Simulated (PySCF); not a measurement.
# Run report: C2H8N2OSi, geometry relaxation

- system: C2H8N2OSi
- method: PBE0-D3(BJ)/def2-SVP geometry optimisation, gas phase (PySCF 2.14.0)

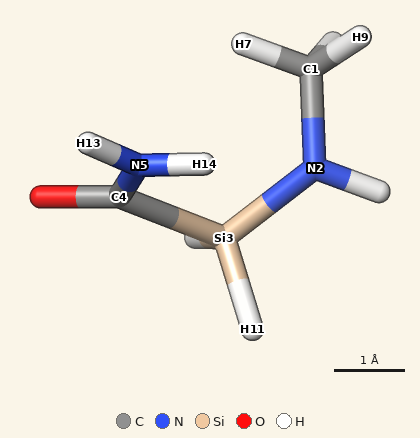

**Figure 1.** The input geometry (stick view, seen at a tilt; atoms are numbered from 1 in the order of the input). Bond lengths as drawn: C–H 1.07 to 1.12 Å, C–N 1.33 to 1.44 Å, C–O 1.21 Å, C–Si 1.95 Å, H–N 0.99 to 1.01 Å, H–Si 1.44 to 1.46 Å and N–Si 1.72 Å.

Input file
```
{"job": {"xc": "PBE0", "basis": "def2-SVP", "d3": "d3bj", "grid": 1, "shake": 0.01, "kind": "geom"}, "charge": 0, "multiplicity": 1}
C     -1.382460     1.089910     0.502640
N     -0.613600     0.785110    -0.670670
Si    -0.011090    -0.792400    -1.002010
C      1.077140    -1.249930     0.554470
N      1.691540    -0.240860     1.156650
O      1.129470    -2.390100     0.965440
H     -1.039650     0.525580     1.343110
H     -2.451750     0.907560     0.351380
H     -1.296700     2.181370     0.757110
H     -0.911100     1.328510    -1.456430
H      0.872610    -0.583300    -2.142020
H     -0.944820    -1.873140    -1.214120
H      2.256770    -0.408100     1.954900
H      1.616490     0.704690     0.817110
```

The first line tells a small driver script what to run in PySCF; the rest is the geometry in Å.

Run as:
```bash
OMP_NUM_THREADS=1 python <driver script> task.json out
```

Output
```
step   0  E = -554.56455919  max force = 0.030684
step   1  E = -554.57110924  max force = 0.008795
step   2  E = -554.57145538  max force = 0.003001
step   3  E = -554.57170722  max force = 0.003441
step   4  E = -554.57192976  max force = 0.003469
step   5  E = -554.57220649  max force = 0.004652
step   6  E = -554.57231973  max force = 0.002398
step   7  E = -554.57239185  max force = 0.000747
step   8  E = -554.57241338  max force = 0.000680
step   9  E = -554.57242265  max force = 0.000431
optimisation converged
```

Trajectory as extended XYZ (Å, eV, eV/Å), 10 frames, from step=0 to step=9
```
14
Properties=species:S:1:pos:R:3:forces:R:3 step=0 energy=-15090.47029
C    -1.3825    1.0899    0.5026   -0.4684   1.5778  -0.6989
N    -0.6136    0.7851   -0.6707    0.1178  -0.0249   0.3531
Si   -0.0111   -0.7924   -1.0020    1.0560   0.4459   0.9140
C     1.0771   -1.2499    0.5545   -1.1806  -0.8078  -0.7991
N     1.6915   -0.2409    1.1566    0.2346   1.5012  -0.1831
O     1.1295   -2.3901    0.9654    0.1279  -0.6793   0.0415
H    -1.0396    0.5256    1.3431    0.3296  -0.5978   0.9123
H    -2.4518    0.9076    0.3514   -0.4092  -0.1867   0.2089
H    -1.2967    2.1814    0.7571    0.0433  -0.6124  -0.0012
H    -0.9111    1.3285   -1.4564   -0.0521   0.4070  -0.6001
H     0.8726   -0.5833   -2.1420    0.3405  -0.1373  -0.7164
H    -0.9448   -1.8731   -1.2141   -0.6561  -0.7459  -0.1515
H     2.2568   -0.4081    1.9549    0.6030  -0.2982   0.8942
H     1.6165    0.7047    0.8171   -0.0862   0.1584  -0.1737
14
Properties=species:S:1:pos:R:3:forces:R:3 step=1 energy=-15090.64853
C    -1.5141    0.8097    0.7373    0.0913  -0.1981   0.2444
N    -0.6759    0.5054   -0.4016    0.0137   0.1197  -0.1639
Si   -0.0459   -1.0832   -0.7224   -0.2101  -0.3017  -0.0268
C     0.9929   -1.6034    0.8192    0.2433   0.4523  -0.0096
N     1.6080   -0.5559    1.4431   -0.0725  -0.2523   0.0822
O     1.1191   -2.7588    1.1671   -0.0150  -0.1613   0.0240
H    -1.1728    0.2268    1.6167   -0.0736   0.1292  -0.1774
H    -2.5850    0.5777    0.5929   -0.0410  -0.0234  -0.0330
H    -1.4388    1.8728    1.0153    0.0039   0.0520   0.0001
H    -0.8908    1.0811   -1.2126    0.0835  -0.0386   0.0763
H     0.8063   -0.9911   -1.9476    0.0100   0.0643   0.0508
H    -1.0463   -2.1844   -0.9391    0.0349   0.1125   0.0427
H     2.1738   -0.7323    2.2698   -0.0459   0.0411  -0.1126
H     1.4475    0.3931    1.1307   -0.0224   0.0044   0.0027
14
Properties=species:S:1:pos:R:3:forces:R:3 step=2 energy=-15090.65795
C    -1.5091    0.7993    0.7290   -0.0615   0.0562   0.0030
N    -0.6620    0.5174   -0.4101    0.0194  -0.0436   0.0457
Si   -0.0638   -1.0868   -0.7138    0.0351  -0.0833  -0.0747
C     1.0039   -1.5928    0.8138    0.0843   0.1543   0.1389
N     1.6111   -0.5555    1.4535   -0.1091   0.0293  -0.0856
O     1.1333   -2.7518    1.1545    0.0169  -0.1504  -0.0650
H    -1.1763    0.2073    1.5975    0.0036   0.0159  -0.0231
H    -2.5783    0.5643    0.5671   -0.0085   0.0052   0.0068
H    -1.4405    1.8601    1.0235   -0.0161  -0.0018  -0.0001
H    -0.8636    1.0974   -1.2187    0.0297   0.0138   0.0321
H     0.7806   -0.9982   -1.9425    0.0202  -0.0058   0.0035
H    -1.0797   -2.1692   -0.9113   -0.0106   0.0386   0.0578
H     2.1915   -0.7301    2.2672   -0.0165  -0.0391  -0.0230
H     1.4310    0.3959    1.1590    0.0132   0.0108  -0.0162
14
Properties=species:S:1:pos:R:3:forces:R:3 step=3 energy=-15090.66480
C    -1.5292    0.8221    0.7285   -0.0852   0.0650  -0.1770
N    -0.6583    0.4981   -0.3836   -0.0368   0.0232   0.1106
Si   -0.0660   -1.1080   -0.6995    0.0954   0.0869   0.0144
C     1.0387   -1.6108    0.7998   -0.1531  -0.1074  -0.0085
N     1.6062   -0.5644    1.4503   -0.0362   0.0460  -0.0080
O     1.2110   -2.7769    1.1050    0.0904   0.0665  -0.0431
H    -1.2388    0.2396    1.6111    0.0530  -0.0973   0.1382
H    -2.6003    0.6127    0.5370    0.0342   0.0134   0.0242
H    -1.4417    1.8872    1.0071   -0.0085  -0.0448  -0.0239
H    -0.8245    1.0841   -1.1931    0.0363   0.0620  -0.0773
H     0.7732   -0.9932   -1.9284   -0.0083  -0.0364  -0.0345
H    -1.0845   -2.1807   -0.8894   -0.0599  -0.0474   0.0298
H     2.2091   -0.7377    2.2445    0.0646  -0.0133   0.0907
H     1.3830    0.3853    1.1796    0.0141  -0.0163  -0.0358
14
Properties=species:S:1:pos:R:3:forces:R:3 step=4 energy=-15090.67086
C    -1.5399    0.8193    0.7224   -0.0536   0.0723  -0.1466
N    -0.6454    0.5080   -0.3744   -0.0345  -0.0335   0.0949
Si   -0.0724   -1.1078   -0.6857    0.0819   0.1063  -0.0248
C     1.0467   -1.6141    0.7995   -0.0847  -0.1784  -0.0890
N     1.6070   -0.5652    1.4489    0.0015   0.0520   0.0866
O     1.2490   -2.7821    1.0808    0.0416   0.1247  -0.0110
H    -1.2674    0.2246    1.6048    0.0337  -0.0631   0.0946
H    -2.6071    0.6155    0.5072    0.0202  -0.0024   0.0152
H    -1.4568    1.8802    1.0141   -0.0053  -0.0186  -0.0006
H    -0.7865    1.1038   -1.1825    0.0236   0.0372  -0.0374
H     0.7602   -1.0067   -1.9211   -0.0220  -0.0512  -0.0253
H    -1.1092   -2.1672   -0.8548   -0.0509  -0.0362   0.0173
H     2.2261   -0.7326    2.2331    0.0485  -0.0044   0.0466
H     1.3737    0.3817    1.1767    0.0000  -0.0046  -0.0204
14
Properties=species:S:1:pos:R:3:forces:R:3 step=5 energy=-15090.67839
C    -1.5766    0.8305    0.7036    0.0569  -0.0616   0.0257
N    -0.6317    0.5167   -0.3487   -0.0364  -0.0327  -0.0437
Si   -0.0853   -1.1120   -0.6602    0.0342   0.1478   0.0294
C     1.0931   -1.6185    0.7770    0.1188  -0.2392  -0.0719
N     1.6174   -0.5797    1.4687   -0.0251   0.1844   0.1145
O     1.3828   -2.7841    0.9810   -0.0751   0.0178  -0.0036
H    -1.3489    0.2241    1.5979   -0.0259   0.0476  -0.0435
H    -2.6338    0.6399    0.4390   -0.0147  -0.0304  -0.0107
H    -1.4986    1.8872    1.0050    0.0131   0.0296   0.0246
H    -0.7141    1.1292   -1.1548    0.0144  -0.0240   0.0321
H     0.7075   -1.0443   -1.9247   -0.0485  -0.0495   0.0026
H    -1.1564   -2.1509   -0.7619    0.0154   0.0067  -0.0004
H     2.2812   -0.7452    2.2196   -0.0410  -0.0152  -0.0761
H     1.3414    0.3644    1.2275    0.0139   0.0188   0.0211
14
Properties=species:S:1:pos:R:3:forces:R:3 step=6 energy=-15090.68147
C    -1.5733    0.8241    0.6978    0.0218  -0.0074   0.0557
N    -0.6162    0.5274   -0.3472   -0.0031  -0.0684  -0.0267
Si   -0.0861   -1.1068   -0.6532    0.0259   0.0419  -0.0394
C     1.1076   -1.6186    0.7682   -0.0051  -0.0458  -0.0883
N     1.6037   -0.5718    1.4728    0.0421  -0.0551   0.1233
O     1.4117   -2.7821    0.9602   -0.0130   0.0683   0.0260
H    -1.3500    0.2118    1.5899   -0.0213   0.0533  -0.0608
H    -2.6258    0.6247    0.4209   -0.0169  -0.0154  -0.0066
H    -1.5073    1.8786    1.0109    0.0031   0.0186   0.0171
H    -0.6864    1.1446   -1.1508   -0.0082  -0.0226   0.0471
H     0.6812   -1.0705   -1.9333   -0.0317  -0.0301  -0.0074
H    -1.1732   -2.1329   -0.7212    0.0108   0.0213  -0.0083
H     2.2757   -0.7425    2.2145   -0.0212   0.0498  -0.0279
H     1.3166    0.3713    1.2395    0.0166  -0.0082  -0.0038
14
Properties=species:S:1:pos:R:3:forces:R:3 step=7 energy=-15090.68343
C    -1.5725    0.8265    0.6973    0.0020  -0.0040   0.0357
N    -0.6184    0.5241   -0.3487    0.0090  -0.0200  -0.0236
Si   -0.0812   -1.1057   -0.6577   -0.0025  -0.0046  -0.0015
C     1.1143   -1.6184    0.7630    0.0116   0.0197   0.0000
N     1.6008   -0.5741    1.4814   -0.0166  -0.0384   0.0272
O     1.4162   -2.7816    0.9557    0.0034   0.0192   0.0045
H    -1.3482    0.2210    1.5919   -0.0032   0.0192  -0.0262
H    -2.6257    0.6231    0.4240   -0.0035  -0.0004  -0.0041
H    -1.5062    1.8831    1.0056   -0.0007   0.0009  -0.0032
H    -0.6910    1.1403   -1.1520   -0.0024  -0.0010   0.0173
H     0.6714   -1.0790   -1.9458   -0.0108  -0.0025  -0.0066
H    -1.1680   -2.1318   -0.7177    0.0054   0.0042  -0.0022
H     2.2678   -0.7394    2.2277   -0.0019   0.0035  -0.0107
H     1.3187    0.3692    1.2442    0.0101   0.0043  -0.0068
14
Properties=species:S:1:pos:R:3:forces:R:3 step=8 energy=-15090.68402
C    -1.5762    0.8304    0.6928   -0.0020   0.0015   0.0065
N    -0.6192    0.5218   -0.3490    0.0021  -0.0006  -0.0130
Si   -0.0810   -1.1076   -0.6558   -0.0018   0.0007   0.0162
C     1.1242   -1.6164    0.7588    0.0032   0.0276   0.0031
N     1.5982   -0.5768    1.4921   -0.0349  -0.0164  -0.0054
O     1.4377   -2.7780    0.9408    0.0053  -0.0181  -0.0029
H    -1.3548    0.2309    1.5907    0.0034  -0.0034   0.0047
H    -2.6287    0.6254    0.4172    0.0026   0.0038  -0.0007
H    -1.5101    1.8887    0.9952   -0.0019  -0.0009  -0.0058
H    -0.6873    1.1380   -1.1521    0.0007   0.0057  -0.0026
H     0.6568   -1.0873   -1.9523    0.0015   0.0016  -0.0016
H    -1.1684   -2.1329   -0.7022    0.0007  -0.0063   0.0006
H     2.2688   -0.7472    2.2335    0.0114   0.0071   0.0048
H     1.3179    0.3683    1.2594    0.0097  -0.0021  -0.0040
14
Properties=species:S:1:pos:R:3:forces:R:3 step=9 energy=-15090.68427
C    -1.5767    0.8335    0.6901   -0.0004   0.0019  -0.0046
N    -0.6183    0.5200   -0.3492   -0.0034   0.0053  -0.0052
Si   -0.0809   -1.1100   -0.6535   -0.0059  -0.0021   0.0077
C     1.1305   -1.6172    0.7561    0.0024   0.0065   0.0069
N     1.5911   -0.5789    1.4992   -0.0222   0.0023   0.0012
O     1.4549   -2.7773    0.9289    0.0030  -0.0084  -0.0056
H    -1.3570    0.2380    1.5908    0.0033  -0.0077   0.0110
H    -2.6289    0.6283    0.4134    0.0030   0.0028   0.0009
H    -1.5104    1.8932    0.9876   -0.0011  -0.0007  -0.0038
H    -0.6819    1.1365   -1.1523    0.0018   0.0032  -0.0066
H     0.6489   -1.0935   -1.9544    0.0054   0.0016   0.0013
H    -1.1684   -2.1355   -0.6910   -0.0019  -0.0050  -0.0001
H     2.2663   -0.7450    2.2374    0.0095  -0.0037   0.0020
H     1.3087    0.3652    1.2659    0.0066   0.0040  -0.0050
```

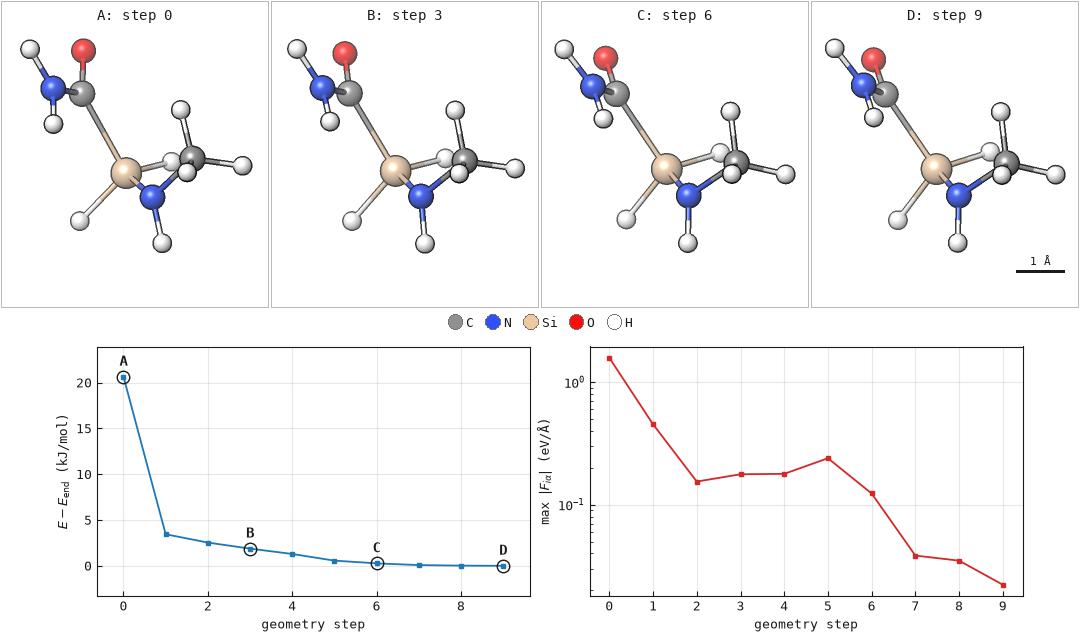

**Figure 2.** Frames of the relaxation (ball-and-stick view, seen at a tilt) above the curves, on which the letters mark them (steps are counted from 0).

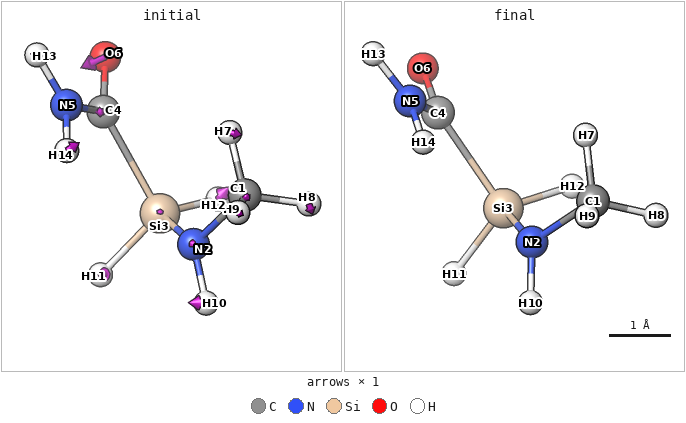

**Figure 3.** Before (left) and after (right) the relaxation, at one scale (ball-and-stick view, seen at a tilt). The pink arrows give the displacements, at true length. Over 9 geometry steps the energy falls by 20.6 kJ/mol. Largest force component: 1.6 eV/Å at the start, 0.022 eV/Å at the end. The largest move after the best rigid fit is that of O6, 0.51 Å. By element the largest moves are O 0.51 Å, H 0.33 Å, C 0.16 Å, N 0.11 Å, Si 0.09 Å. Among the contacts that change: Si3–H12 1.444 → 1.495 Å, Si3–H11 1.457 → 1.492 Å, C1–H7 1.069 → 1.102 Å, C4–N5 1.326 → 1.357 Å. Among the angles that change: N2–Si3–H12 119.2° → 114.9°, N2–Si3–H11 103.4° → 107.0°, N2–Si3–C4 104.9° → 108.2°. (Atoms are counted from 1 in the order of the input.)

Key numbers

- outcome: converged
- total energy: −554.572423 hartree
- dipole moment: 4.58 D
- point group: C1
- hardware: 1 CPU thread, shared host
- wall time: 70 s
- peak memory: 0.51 GiB

Hardware: one thread of Arm Neoverse V1. The machine was shared with other jobs.
